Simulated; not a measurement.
# GeSe2 (model cell, started as fluorite): the cell at rest

Task: relax GeSe2 (model cell, started as fluorite) tightly.

Main program and level: unnamed code; DFT PBE, scalar-relativistic, plane waves, PAW; PAW set soft_1.

The structure was built from a prototype and need not be the compound's stable phase.

## Step 1: The starting structure

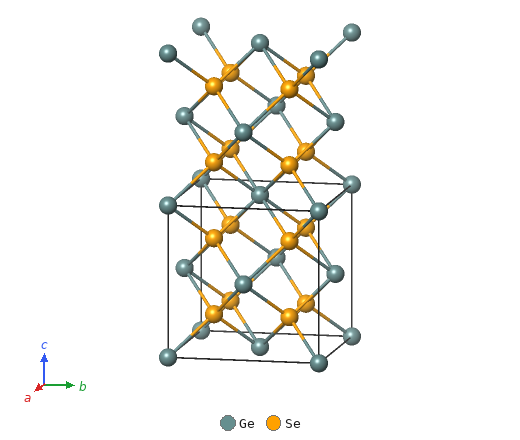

Start, viewed slightly off an axis; germanium teal, selenium orange. 1×1×2 cells are drawn. This picture shows the conventional cell, with its axes. Some periodic images of atoms are drawn too.

## Step 2: Probe on a coarse mesh

A quick single point on a coarse mesh tells whether the cell has a gap and how far it is from rest, which sets the k mesh and smearing that follow.

input.yaml

```yaml
crystal:
  lattice:
    - [0.0, 2.98525, 2.98525]
    - [2.98525, 0.0, 2.98525]
    - [2.98525, 2.98525, 0.0]
  atoms:
    - { symbol: Ge, position: [0.0, 0.0, 0.0] }
    - { symbol: Se, position: [0.25, 0.25, 0.25] }
    - { symbol: Se, position: [0.75, 0.75, 0.75] }
kpoints:
  mp_grid: { grid: [6, 6, 6] }
hamiltonian:
  xc: pbe
  pseudopotentials: { kind: paw, paw: { folder: soft_1 } }
scf:
  occupations: { method: gaussian, width: 0.1 }
output:
  forces: true
  stress: true
  eigenvalues: true
```

Command:

```bash
> dft run input.yaml --threads 4 --pin off --max-ram 10240MiB --backend cpu --events-out ev --progress --plain --runs-dir out
```

Numbers of over 12 decimals in the logs are rounded to 6 here.

Log:

```text
Engine: dft, aarch64-unknown-linux-gnu
Pseudopotentials: kind: paw
Pseudopotential: Ge, paw, valence charge 14, recommended cutoff 420 eV (normal), soft_1/Ge.paw
Pseudopotential: Se, paw, valence charge 16, recommended cutoff 420 eV (normal), soft_1/Se.paw
Functional definition: PBE
  parameter kappa = 0.804
  parameter beta = 0.066725
  exchange = pbe_x(kappa = kappa, mu = beta*pi^2/3)
[...]
k-point 0: bands = [... 19 lower, 8.3512, 8.9938, 10.3312, 10.3312, 10.3312, 14.3540, 14.3540, 14.3540, ... 1 higher]
  k-point 1: bands = [... 19 lower, 8.1548, 8.7843, 10.2307, 10.2307, 12.6918, 14.5219, 14.5219, 14.6772, ... 1 higher]
  k-point 2: bands = [... 19 lower, 7.9164, 9.0439, 9.7362, 9.7362, 13.8871, 15.7987, 15.7987, 17.7783, ... 1 higher]
  k-point 15: bands = [... 19 lower, 7.2737, 10.6123, 11.4060, 13.7155, 14.3538, 15.9003, 17.8035, 18.5007, ... 1 higher]
[key lines of the parts left out:]
SCF converged after 8 iterations
Free energy (F): -15231.096096 eV
Fermi energy:    12.734882 eV
P = ⅓ Tr σ = 29.1754 GPa (291.754 kbar)
```

Elapsed: 0.54 s, on 4 threads of Arm Neoverse V2, shared host; peak memory 0.34 GiB.

Numbers from this step:

```
pressure          : 29.18 GPa
volume per atom   : 17.74 Å³
gap on the k-mesh : 0 eV
```

The coarse mesh shows no gap and a pressure of 29.2 GPa.

## Step 3: Coarse relaxation

The start is far from rest, so a relaxation with loose tolerances brings it close first.

Changes to input.yaml since step 2:

```diff
@@ -20 +20,6 @@
   eigenvalues: true
+relax:
+  adjacent_minimum: "off"
+  f_tol: 0.05
+  max_steps: 80
+  cell: { stress_tol: 0.5 }
```

Log:

```text
[...]
Crystal: 3 atoms, lattice volume = 53.207 Å³
Basis set: ecut = 420 eV, 1037 PW (Γ), exchange–correlation on 60×60×60 points (8 copies of the dense FFT grid, shifted against one another)
Bands: 28, of which v1, the nominal top of the filled ones, is band 23 counted from 1 (22 counted from 0)
Symmetry: 48 space group operations
[...]
k-points: 16 of 216
[...]
F+E_penalty+E_count = -15232.38470720 eV   max|allowed force component| = 2.159e-17 eV/Å   (the final SCF, on the basis selected at the relaxed cell)
  cell:  # Å, volume = 71.6114 Å³
    - [0, 3.295976, 3.295976]
    - [3.295976, 0, 3.295976]
    - [3.295976, 3.295976, 0]
  atoms:
    - { symbol: Ge, position: [0, 0, 0] }
    - { symbol: Se, position: [0.250000, 0.250000, 0.250000] }
    - { symbol: Se, position: [0.750000, 0.750000, 0.750000] }
[key lines of the parts left out:]
SCF converged after 7 iterations
Free energy (F): -15232.384707 eV
Fermi energy:    7.824202 eV
P = ⅓ Tr σ = 0.0419 GPa (0.419 kbar)
```

Run time: 2.9 s. Hardware: 4 threads; peak memory 0.33 GiB.

Step by step:

```
step  energy less that of the first step (eV)  largest force component (eV/Å)  pressure (GPa)  volume (Å³)
   1                                   0.0000                          0.0000           29.18        53.21
   2                                  -0.9745                          0.0000           11.13        61.37
   3                                  -1.2459                          0.0000            3.16        67.77
   4                                  -1.2792                          0.0000           -0.18        71.61
  5*                                  -1.2886                          0.0000            0.04        71.61
```

Relaxation steps marked * repeat the geometry before them on a plane-wave basis chosen anew for their cell, so energy and pressure can jump there.

Forces are held to the 48 operations that the run works with; a distortion that breaks them can't arise in this run.

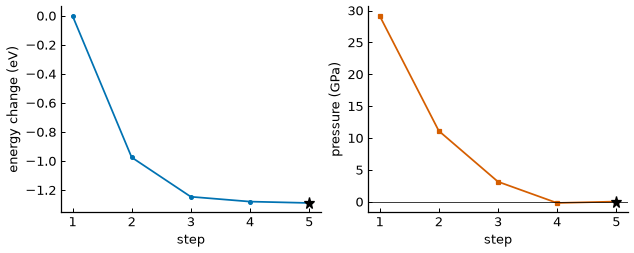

Energy and pressure along the relaxation. Stars mark steps on a basis chosen anew.

```
conventional cell, symmetrised  before  after   change
                         a (Å)   5.971  6.592  +10.4 %
                         b (Å)   5.971  6.592  +10.4 %
                         c (Å)   5.971  6.592  +10.4 %
              volume (Å³/atom)   17.74  23.87  +34.6 %
```

Final coordinates:

```cif
data_structure
_symmetry_space_group_name_H-M 'P 1'
_symmetry_Int_Tables_number 1
_cell_length_a 4.6612
_cell_length_b 4.6612
_cell_length_c 4.6612
_cell_angle_alpha 60.000
_cell_angle_beta 60.000
_cell_angle_gamma 60.000
_cell_volume 71.61
loop_
_atom_site_label
_atom_site_type_symbol
_atom_site_fract_x
_atom_site_fract_y
_atom_site_fract_z
_atom_site_occupancy
Ge1 Ge 0.00000 0.00000 0.00000 1
Se2 Se 0.25000 0.25000 0.25000 1
Se3 Se 0.75000 0.75000 0.75000 1
```

Numbers from this step:

* pressure: 0.04189 GPa
* volume per atom: 23.87 Å³

In this step the volume went from 17.74 to 23.87 Å³/atom.

## Step 4: Bringing the structure to rest

Harmonic phonons are second derivatives at a point where the forces vanish, and they are wanted at zero stress, so atoms and cell are relaxed first.

input.yaml

```yaml
crystal:
  lattice:
    - [0.0, 3.295976299, 3.295976299]
    - [3.295976299, 0.0, 3.295976299]
    - [3.295976299, 3.295976299, 0.0]
  atoms:
    - { symbol: Ge, position: [0.0, 0.0, 0.0] }
    - { symbol: Se, position: [0.25, 0.25, 0.25] }
    - { symbol: Se, position: [0.75, 0.75, 0.75] }
kpoints:
  mp_grid: { grid: [12, 12, 12] }
hamiltonian:
  xc: pbe
  pseudopotentials: { kind: paw, paw: { folder: soft_1 } }
scf:
  occupations: { method: gaussian, width: 0.1 }
output:
  forces: true
  stress: true
  eigenvalues: true
  write_density: true
  write_potential: true
  elf: true
  volumetric_format: npy
relax:
  adjacent_minimum: "off"
  f_tol: 0.005
  max_steps: 80
  cell: { stress_tol: 0.05 }
```

Log:

```text
[...]
Crystal: 3 atoms, lattice volume = 71.611 Å³
Basis set: ecut = 420 eV, 1411 PW (Γ), exchange–correlation on 64×64×64 points (8 copies of the dense FFT grid, shifted against one another)
Bands: 28, of which v1, the nominal top of the filled ones, is band 23 counted from 1 (22 counted from 0)
Symmetry: 48 space group operations
[...]
k-points: 72 of 1728
[...]
SCF iter   1: F=—  HF=-15232.728272 eV  |F-HF|=—  |Δ(HF+E_count)|=         —  Δρ=2.99e-2  dr2=1.06e0  ethr=3.10e-3  ⟨swp⟩=5.9  Hψ=7952  notcnv=0
[...]
SCF iter   8: F=-15232.376067 eV  HF=-15232.376067 eV  |F-HF|=1.97e-9  |Δ(HF+E_count)|=   1.02e-7  Δρ=2.57e-6  dr2=7.50e-9  ethr=2.17e-10  ⟨swp⟩=10.4  Hψ=13057  notcnv=0
SCF 1 converged in 8 iterations: F = -15232.376067 eV  dr2 = 7.50e-9
[...]
relax step   1: F+E_penalty+E_count = -15232.37606719 eV  Δ(F+E_penalty+E_count) = +0.000e0 eV  max|allowed force component| = 4.240e-18 eV/Å  Δτ_max = 0.0000 Å  P = +0.204 GPa  Ω = 71.611 Å³  (8 SCF iters, dr2 threshold 1.00e-7 eV, accepted)
Crystal: 3 atoms, lattice volume = 71.973 Å³
[...]
SCF iter   4: F=-15232.376208 eV  HF=-15232.376208 eV  |F-HF|=5.77e-8  |Δ(HF+E_count)|=   8.50e-7  Δρ=1.06e-5  dr2=4.07e-8  ethr=2.27e-10  ⟨swp⟩=5.9  Hψ=12681  notcnv=0
SCF 2 converged in 4 iterations: F = -15232.376208 eV  dr2 = 4.07e-8
relax step   2: F+E_penalty+E_count = -15232.37620836 eV  Δ(F+E_penalty+E_count) = -1.412e-4 eV  max|allowed force component| = 1.735e-17 eV/Å  Δτ_max = 0.0000 Å  P = -0.049 GPa  Ω = 71.973 Å³  energy of the carried Pulay correction = -3.340e-5 eV  (4 SCF iters, dr2 threshold 1.04e-7 eV, accepted)
[...]
SCF iter   5: F=-15232.376247 eV  HF=-15232.376247 eV  |F-HF|=9.09e-12  |Δ(HF+E_count)|=  1.82e-11  Δρ=4.53e-8  dr2=1.37e-12  ethr=1.00e-12  ⟨swp⟩=5.6  Hψ=8988  notcnv=0
SCF 3 converged in 5 iterations: F = -15232.376247 eV  dr2 = 1.37e-12
relax step   3: F+E_penalty+E_count = -15232.37624677 eV  Δ(F+E_penalty+E_count) = -3.841e-5 eV  max|allowed force component| = 1.426e-17 eV/Å  Δτ_max = 0.0000 Å  P = -0.049 GPa  Ω = 71.973 Å³  stress off target by 4.88e-2 GPa  SCF on the basis re-selected at this cell (its energy is not comparable with the rows above)  (5 SCF iters)
[...]
SCF converged after 5 iterations
Free energy (F): -15232.376247 eV
[...]
Internal energy: -15232.360556 eV  (E = F + TS)
E sigma→0 (E₀):  -15232.368401 eV
Entropy (-TS):   -0.015691 eV (-5.230 meV/atom)
Fermi energy:    7.742812 eV
[...]
--- Stress (GPa, compression-positive) ---
       -0.048829      -0.000000      -0.000000
        0.000000      -0.048829      -0.000000
       -0.000000      -0.000000      -0.048829
  P = ⅓ Tr σ = -0.0488 GPa (-0.488 kbar)
--- Band table (eV; the first three rows and the last of 72) ---
  k-point 0: bands = [... 19 lower, 4.8052, 4.8052, 6.2921, 6.2921, 6.2921, 9.7744, 9.7744, 9.7744, ... 1 higher]
  k-point 1: bands = [... 19 lower, 4.7714, 4.7714, 6.2715, 6.2715, 6.7346, 9.7812, 9.8266, 9.8266, ... 1 higher]
  k-point 2: bands = [... 19 lower, 4.6917, 4.6917, 6.1914, 6.1914, 7.5007, 9.9662, 10.0215, 10.0215, ... 1 higher]
  k-point 71: bands = [... 19 lower, 4.9367, 4.9367, 6.9250, 8.4788, 8.6623, 10.8596, 12.0736, 12.0736, ... 1 higher]
--- Relaxed structure (2 steps of the walk, 2 accepted, 1 SCFs on fresh bases) ---
[...]
cell:  # Å, volume = 71.9734 Å³
    - [0, 3.301520, 3.301520]
    - [3.301520, 0, 3.301520]
    - [3.301520, 3.301520, 0]
  atoms:
    - { symbol: Ge, position: [0, 0, 0] }
    - { symbol: Se, position: [0.25, 0.25, 0.25] }
    - { symbol: Se, position: [0.750000, 0.750000, 0.750000] }
```

It took 7 s on 4 threads; peak memory 0.44 GiB; 27 s of CPU time.

Relaxation path:

```
step  energy less that of the first step (eV)  largest force component (eV/Å)  pressure (GPa)  volume (Å³)
   1                                   0.0000                          0.0000            0.20        71.61
   2                                  -0.0001                          0.0000           -0.05        71.97
  3*                                  -0.0002                          0.0000           -0.05        71.97
```

Relaxation steps marked * repeat the geometry before them on a plane-wave basis chosen anew for their cell, so energy and pressure can jump there.

The run keeps the 48 symmetry operations that it works with, so distortions that break them were not tested.

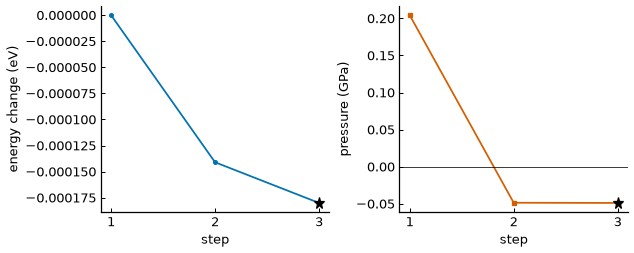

Energy and pressure along the relaxation. Stars mark steps on a basis chosen anew.

```
conventional cell, symmetrised  before  after  change
                         a (Å)   6.592  6.603  +0.2 %
                         b (Å)   6.592  6.603  +0.2 %
                         c (Å)   6.592  6.603  +0.2 %
              volume (Å³/atom)   23.87  23.99  +0.5 %
```

Final coordinates:

```cif
data_structure
_symmetry_space_group_name_H-M 'P 1'
_symmetry_Int_Tables_number 1
_cell_length_a 4.6691
_cell_length_b 4.6691
_cell_length_c 4.6691
_cell_angle_alpha 60.000
_cell_angle_beta 60.000
_cell_angle_gamma 60.000
_cell_volume 71.97
loop_
_atom_site_label
_atom_site_type_symbol
_atom_site_fract_x
_atom_site_fract_y
_atom_site_fract_z
_atom_site_occupancy
Ge1 Ge 0.00000 0.00000 0.00000 1
Se2 Se 0.25000 0.25000 0.25000 1
Se3 Se 0.75000 0.75000 0.75000 1
```

This step gave:

```yaml
pressure: -0.04883 GPa
volume_per_atom: 23.99 Å³
```

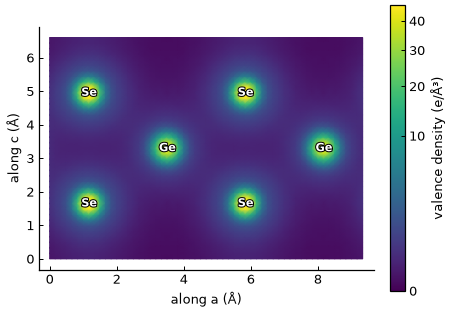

Valence density in the ac plane of a cell with a along [110], b along [-110] and c along [001] of the cube at fractional y = 0.000, with atoms of Ge and Se within 0.2 Å of it. It is the smooth field of the valence electrons, not physical close to the nuclei. The map starts off the cell's origin, so that atoms lie inside it. The colour scale is stretched toward low values.

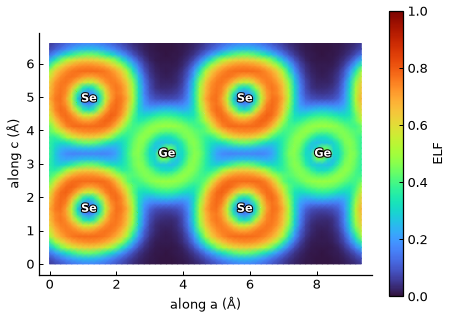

ELF in the ac plane of a cell with a along [110], b along [-110] and c along [001] of the cube at fractional y = 0.000, with atoms of Ge and Se within 0.2 Å of it. It is the smooth field of the valence electrons, not physical close to the nuclei. The map starts off the cell's origin, so that atoms lie inside it.

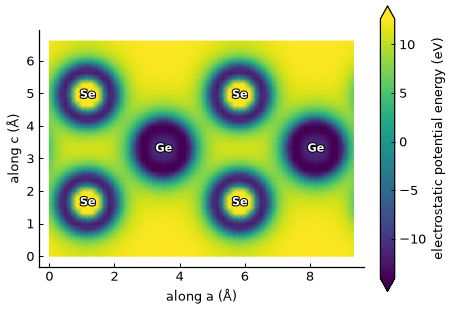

Electrostatic potential energy in the ac plane of a cell with a along [110], b along [-110] and c along [001] of the cube at fractional y = 0.000, with atoms of Ge and Se within 0.2 Å of it. With pseudopotentials it is smooth inside the atoms' cores, unlike the true potential. The map starts off the cell's origin, so that atoms lie inside it.

In this step the volume went from 23.87 to 23.99 Å³/atom.

## Step 5: Tight relaxation

Phonons need a cell at rest on their own settings, so the relaxation is repeated with tight tolerances on forces and stress on the k mesh and occupations of the first response run.

input.yaml, the sections that differ from step 4:

```yaml
crystal:
  lattice:
    - [0.0, 3.3015199908, 3.3015199908]
    - [3.3015199908, 0.0, 3.3015199908]
    - [3.3015199908, 3.3015199908, 0.0]
  atoms:
    - { symbol: Ge, position: [0.0, 0.0, 0.0] }
    - { symbol: Se, position: [0.25, 0.25, 0.25] }
    - { symbol: Se, position: [0.75, 0.75, 0.75] }
scf:
  occupations: { method: methfessel_paxton, width: 0.2 }
relax:
  adjacent_minimum: "off"
  f_tol: 0.001
  max_steps: 60
  cell: { stress_tol: 0.01 }
# kpoints, hamiltonian, output: as in step 4
```

Log:

```text
[...]
Crystal: 3 atoms, lattice volume = 71.973 Å³
Basis set: ecut = 420 eV, 1411 PW (Γ), exchange–correlation on 64×64×64 points (8 copies of the dense FFT grid, shifted against one another)
Bands: 28, of which v1, the nominal top of the filled ones, is band 23 counted from 1 (22 counted from 0)
Symmetry: 48 space group operations
[...]
k-points: 72 of 1728
[...]
k-point 71: bands = [... 19 lower, 4.9553, 4.9553, 6.9502, 8.5050, 8.6891, 10.8813, 12.1042, 12.1042, ... 1 higher]
--- Relaxed structure (3 steps of the walk, 3 accepted, 1 SCFs on fresh bases) ---
[...]
cell:  # Å, volume = 71.8510 Å³
    - [0, 3.299648, 3.299648]
    - [3.299648, 0, 3.299648]
    - [3.299648, 3.299648, 0]
  atoms:
    - { symbol: Ge, position: [0, 0, 0] }
    - { symbol: Se, position: [0.25, 0.25, 0.25] }
    - { symbol: Se, position: [0.75, 0.75, 0.75] }
[key lines of the parts left out:]
SCF converged after 4 iterations
Free energy (F): -15232.369853 eV
Fermi energy:    7.767938 eV
P = ⅓ Tr σ = 0.0000 GPa (0.000 kbar)
```

Run time: 9.9 s. Hardware: 4 threads; peak memory 0.43 GiB.

Little changed from the start: no atom moved by 0.005 Å and no cell edge by 0.1 %.

This step gave:

```yaml
pressure: 3.81e-5 GPa
volume_per_atom: 23.95 Å³
```

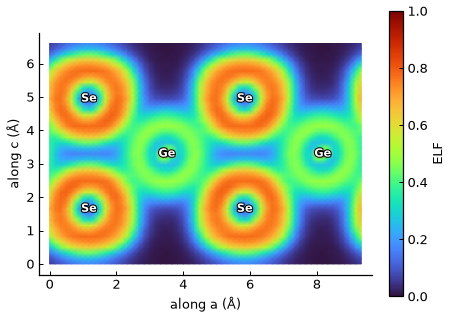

ELF in the ac plane of a cell with a along [110], b along [-110] and c along [001] of the cube at fractional y = 0.000, with atoms of Ge and Se within 0.2 Å of it. It is the smooth field of the valence electrons, not physical close to the nuclei. The map starts off the cell's origin, so that atoms lie inside it.

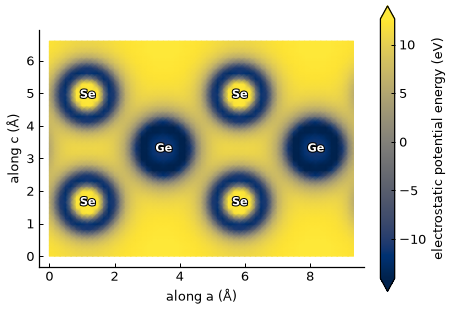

Electrostatic potential energy in the ac plane of a cell with a along [110], b along [-110] and c along [001] of the cube at fractional y = 0.000, with atoms of Ge and Se within 0.2 Å of it. With pseudopotentials it is smooth inside the atoms' cores, unlike the true potential. The map starts off the cell's origin, so that atoms lie inside it.

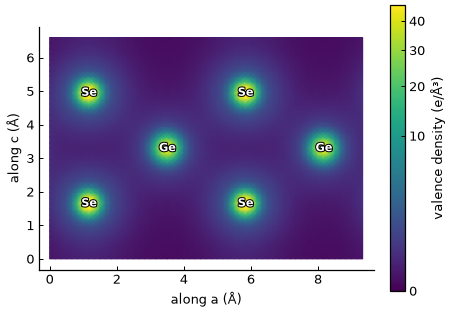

Valence density in the ac plane of a cell with a along [110], b along [-110] and c along [001] of the cube at fractional y = 0.000, with atoms of Ge and Se within 0.2 Å of it. It is the smooth field of the valence electrons, not physical close to the nuclei. The map starts off the cell's origin, so that atoms lie inside it. The colour scale is stretched toward low values.

The forces vanish by symmetry and the pressure is 0.000 GPa, within the tolerances set. The cell now holds 23.95 Å³/atom.

## Step 6: Outcome

```json
{
  "space group after relaxation (within 0.01 Å)": "Fm-3m",
  "lattice constant a": "6.599 Å",
  "lattice constant b": "6.599 Å",
  "lattice constant c": "6.599 Å",
  "volume per atom": "24.0 Å³"
}
```

The forces vanish by symmetry and the pressure is 0.000 GPa, within the tolerances set. The cell now holds 23.95 Å³/atom. The relaxation keeps the symmetry of its start, so it says nothing on stability against lower symmetry. The starting cell was built on a prototype and not taken from a measurement, so the phase need not exist.

[Logs are printed without paths, hosts, clocks, repeated set-up lines and the standing remarks that a program may print on its own settings, such as how far it seeks lower states.]

[Hosts, paths, dates, database ids (printed as entryN), source tags and the programs' standing remarks are cut or masked in the printed files.]
